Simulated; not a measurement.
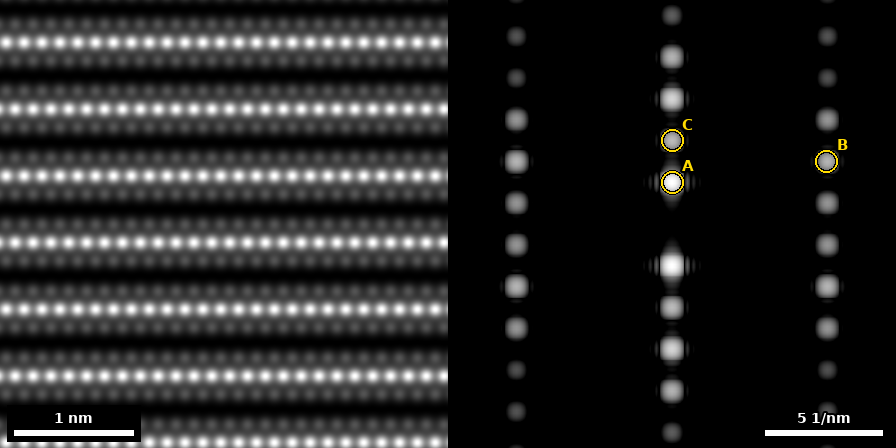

Integrated-DPC-like image of a crystal. Simulated as the projected potential of neutral atoms (B = 0.3 Å²) blurred by a 0.79 Å probe, the thin-sample limit of integrated differential phase contrast.

The right panel is the modulus of the image's Fourier transform on a logarithmic scale.

**Which lattice spacings do the marked spots stand for, and what angle do A and B enclose?**

A: 5.6 Å, B: 1.4 Å, C: 2.8 Å; A and B enclose about 68°.

The crystal is PaCl$_{2}$ (I4/mmm, No. 139) along [210]; the spots are (002), (-1 2 3) and (004). Model: coordinates from a relaxation at fixed volume with DFT LDA, scalar-relativistic, plane waves, PAW; the starting structure was generated, so it need not be a known form of this composition.

Timing: the LDA fixed-volume relaxation behind this (3 atoms in its input) took 72 s (wall time) on 4 threads (processor not recorded). The program was a development build.
